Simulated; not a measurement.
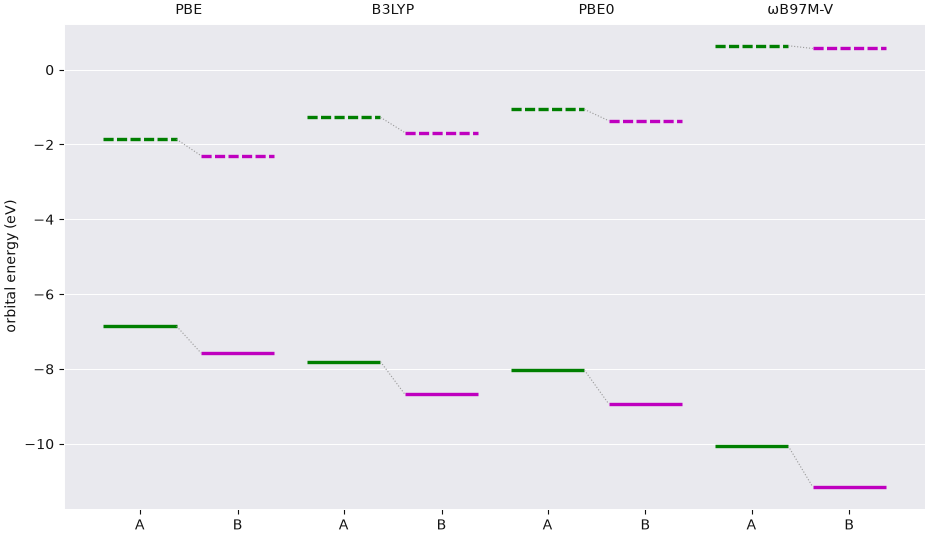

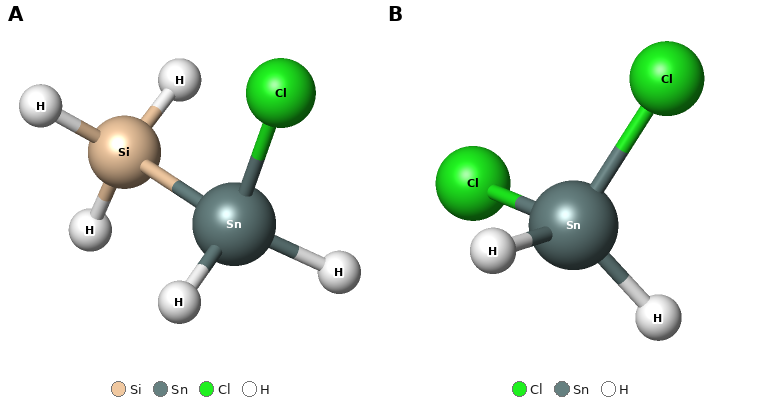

One change: A, SnSiH₅Cl (SMILES [SiH3][SnH2][Cl]), becomes B, SnH₂Cl₂ (SMILES [Cl][SnH2][Cl]). SiH₃ on Sn is replaced by Cl. HOMO (solid) and LUMO (dashed) computed in def2-TZVPP at PBE0-D4/def2-TZVP geometries, both minima by their frequencies, gas phase. Empty levels above zero depend strongly on the basis.

### What does the change do to HOMO and LUMO?

PBE: the HOMO falls by 0.72 eV, the LUMO falls by 0.44 eV, and the separation goes from 5.00 to 5.28 eV. B3LYP: the HOMO falls by 0.88 eV, the LUMO falls by 0.41 eV, and the separation goes from 6.53 to 7.00 eV. PBE0: the HOMO falls by 0.91 eV, the LUMO falls by 0.31 eV, and the separation goes from 6.97 to 7.57 eV. ωB97M-V: the HOMO falls by 1.09 eV, the LUMO falls by 0.07 eV, and the separation goes from 10.70 to 11.72 eV.

### Do the functionals agree on the effect?

They agree on the direction for both levels; the HOMO shift lies between −1.09 and −0.72 eV and the LUMO shift between −0.44 and −0.07 eV, while the separations themselves differ by up to 6.4 eV between functionals.

Caveats: core potentials past krypton; spin-orbit coupling is left out, and with Sn it can shift these values.
